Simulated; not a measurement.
C8H18O

```xyz
27

C    -0.4618   -1.2359   -2.2258
C    -0.1671   -1.0346   -0.7445
C     1.0246   -1.9089   -0.3572
C    -1.3985   -1.4296    0.0618
O     0.1628    0.3527   -0.6805
C     0.2214    1.1637    0.4927
C     0.9954    2.3848    0.0115
C    -1.1727    1.6076    0.9333
C     0.9706    0.5330    1.6604
H    -1.3078   -0.6161   -2.5286
H    -0.6969   -2.2813   -2.4369
H     0.4053   -0.9445   -2.8215
H     1.2192   -1.8979    0.7146
H     0.8367   -2.9451   -0.6493
H     1.9207   -1.5643   -0.8771
H    -2.2605   -0.8209   -0.2162
H    -1.2382   -1.3417    1.1371
H    -1.6409   -2.4744   -0.1468
H     0.4805    2.8431   -0.8349
H     1.9950    2.0919   -0.3149
H     1.0875    3.1256    0.8087
H    -1.7316    1.9801    0.0725
H    -1.7414    0.8006    1.3937
H    -1.0922    2.4156    1.6647
H     1.9736    0.2243    1.3612
H     0.4463   -0.3290    2.0748
H     1.0683    1.2703    2.4609
```

Geometry: PBE0-D4/def2-TZVP.

Theory: RKS PBE0-D4/def2-TZVPP.

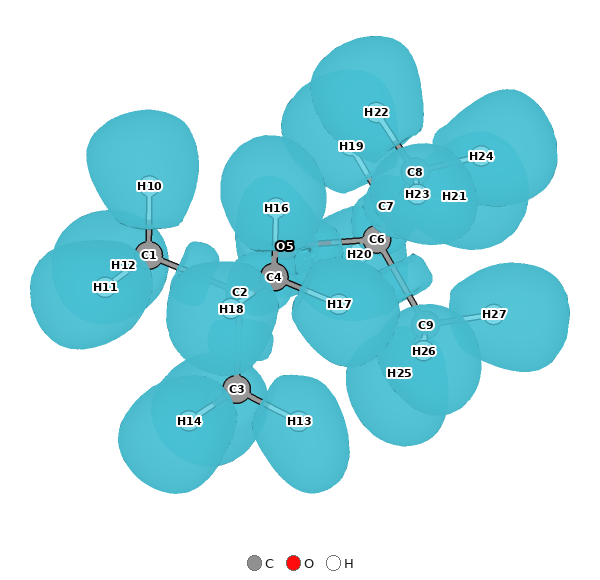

Figure 1. Isosurface of the electron localisation function at 0.75 (cyan), seen at an oblique angle. Core shells and regions of very low density are left out.

Identify the bonds, lone pairs and shells in this picture.

Answer. The ELF exceeds this value in six regions between bonded C–C atoms (shared pairs), 18 regions around hydrogen nuclei and one region on O in which the atom's valence shell and bonds are merged. Along the contacts the grid gives the following. C–O (1.43 Å): the ELF peaks at about 0.85 between the atoms: a shared but strongly polarised pair. C–C (1.52 Å): the ELF peaks at about 0.95 between the atoms, as expected for a covalent bond.

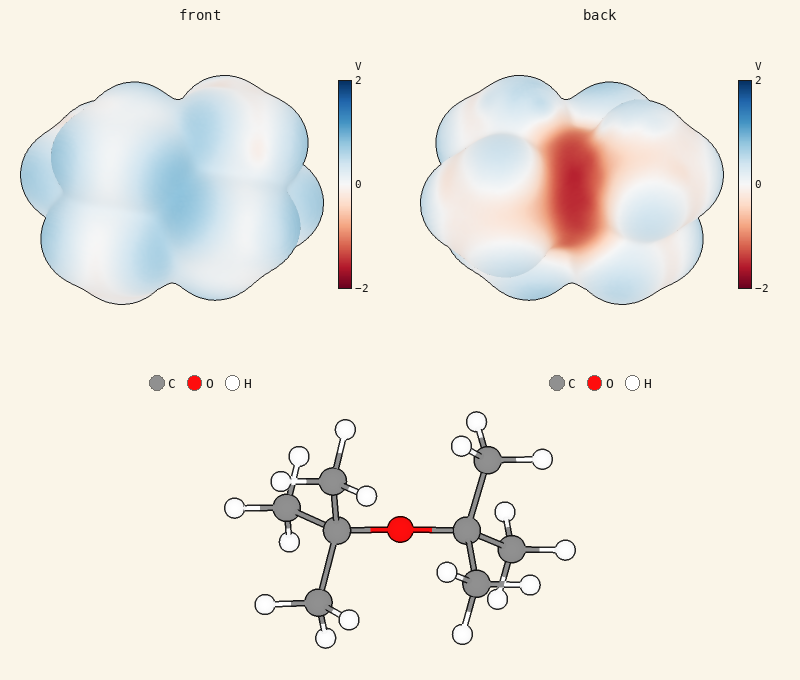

Figure 2. The molecular electrostatic potential painted on the density surface at 0.002 e/bohr³, seen from the front and from behind; red is negative and blue positive. The bare structure is drawn below in the same view.

Where is the surface potential most negative and most positive?

Answer. The most negative region (about −1.5 V) lies over O5, the most positive (about +0.8 V) over H17 and H26. O5 is a likely acceptor of a hydrogen bond.

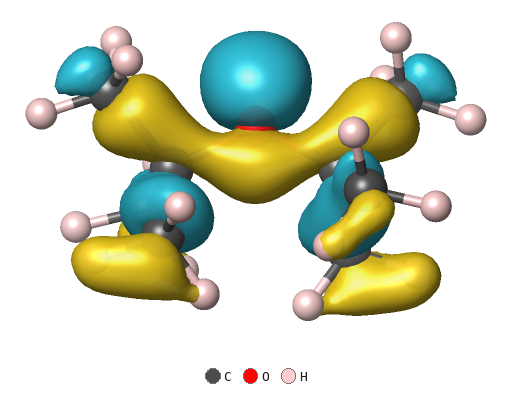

Figure 3. The HOMO−1 at ±0.1 Å⁻³ᐟ² (yellow and cyan are the two phases), seen from one side.

Where does this orbital lie, and at what energy?

Answer. Its weight (Hirshfeld) is mainly on O5 (about 40 %), C2 (about 10 %), C6 (about 10 %), C4 (about 5 %) and C9 (about 5 %). Its energy is −8.10 eV.

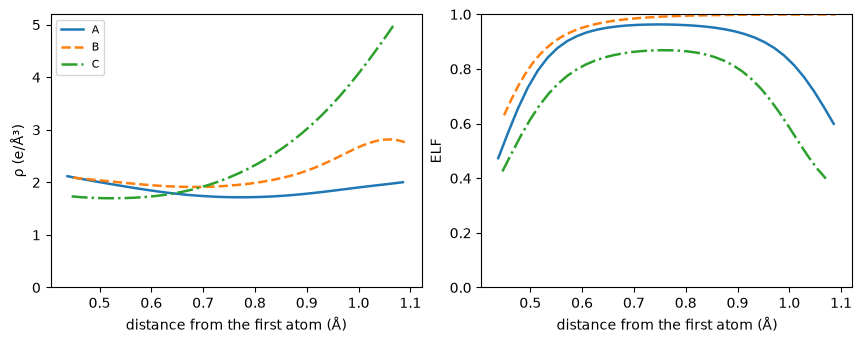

Figure 4. Electron density and ELF along straight lines between neighbouring atoms. The curves leave out the atomic cores.

Which curve belongs to which contact (C–C, C–H and C–O)? The first atom named is at distance zero.

Answer. Curve A: C–C (1.52 Å): ρ is about 1.7 e/Å³ halfway; the ELF peaks at about 0.95 between the atoms (localised, covalent bonding). Curve B: C–H (1.09 Å): the density is about 2 e/Å³ at the midpoint; the ELF climbs to about 1 towards the hydrogen, as it does in any bond to H; a covalent bond by its length. Curve C: C–O (1.43 Å): the density is about 2 e/Å³ at the midpoint, with its minimum of 1.7 e/Å³ about 0.5 Å from C; the ELF peaks at about 0.85 between the atoms, as expected for a polar covalent bond.

Timing: the PBE0-D4/def2-TZVPP single point behind this (27 atoms in its input) needed 8 s of wall time on one NVIDIA H100 GPU, with 5 threads of AMD EPYC 7R13. The command was `dft run in.yaml --threads 5 --pin off --events-out ev --progress --plain --max-ram 66560MiB --backend cuda --devices 0, --max-vram 37GiB`. The host and GPU were shared with other jobs. The program was a development build.
